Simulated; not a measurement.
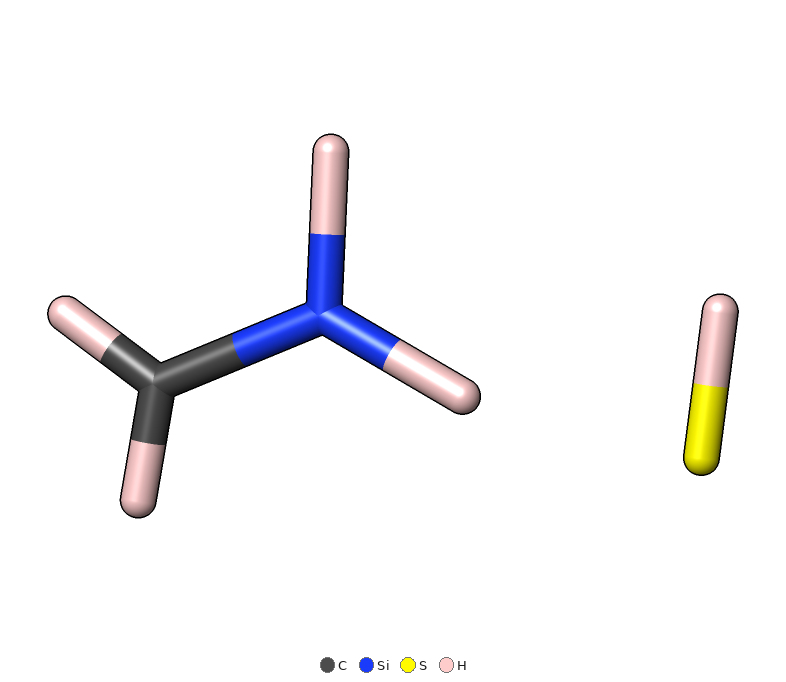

The picture shows a molecular structure as a stick model. Every bond is drawn as one stick, whatever its order.

The species has charge −1 and is a spin singlet. The computed structure is the end point of a PBE0-D4/def2-TZVPD optimisation. No frequency run is at hand to confirm it as a minimum.

Description:

It has 8 atoms: 1 carbon, 5 hydrogen, 1 sulfur and 1 silicon (CH₅SSi⁻). Judged by distances it falls into 2 fragments: CH4Si, HS. The point group is Cs. All atoms lie on one plane. Coordination: 1 C trigonal planar; 1 Si trigonal planar.

The PBE0-D4/def2-TZVPD run behind this (8 atoms in its input) took 65 s of wall time on 2 threads of Arm Neoverse V1. The host was shared, and the program was a development build.
